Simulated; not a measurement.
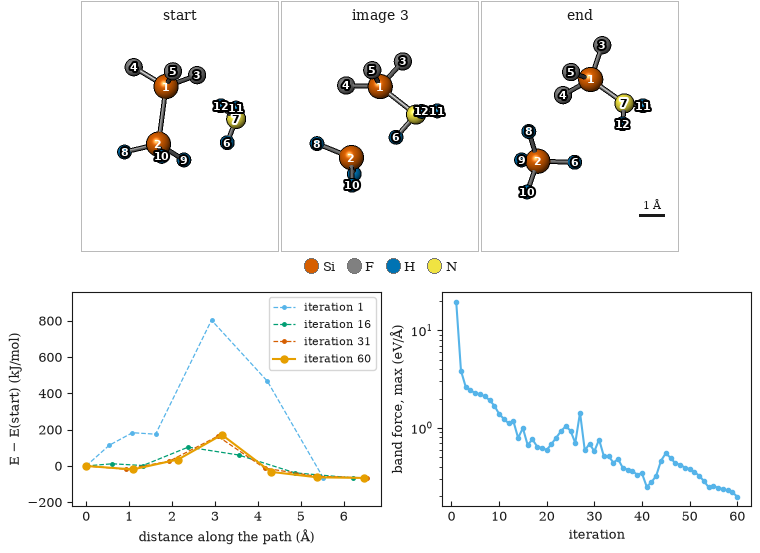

A search for the minimum-energy path of Si2NH6F3, made up of Si2H3F3 and NH3 by the nudged elastic band. Images are numbered from 0 (start) to 6 (end). The plot follows the band through its iterations. A ball-and-stick model, seen at a tilt.

These are results of UKS BLYP-D4/def2-SVP, not measurements. Set-up: 5 movable images; climbing image; force threshold 0.03 eV/Å; iteration limit 60; optimiser FIRE; starting path through a guess of the saddle point.

**Judge this run.**

The result isn't final. The band hadn't converged when the run stopped after 60 iterations. The largest component of the band force went from 20 to 0.2 eV/Å. The barrier read from it is provisional, though the highest image hardly moved in the last two iterations. The first iteration put the highest image at 803.6 kJ/mol. Relative to the start the highest point is image 3 at +171.8 kJ/mol and the end lies at −65.9 kJ/mol, but the profile dips to −19.0 kJ/mol at image 1 on the way, so there may be an intermediate minimum, or an end is no minimum.

Limits of the set-up: the start holds two separate molecules, 2.4 Å apart at their closest, whose relative position is a soft coordinate.

Cost: the BLYP-D4/def2-SVP path search behind this (12 atoms in its input) lasted 17 min of wall time on 4 threads of Arm Neoverse N1, with a peak memory of 0.21 GiB. Launch command: `dft run input.yaml --threads 4 --pin off --max-ram 5120MiB --backend cpu --events-out ev --progress --plain --runs-dir out`. The host was shared, so the time is rough. The program was a development build.
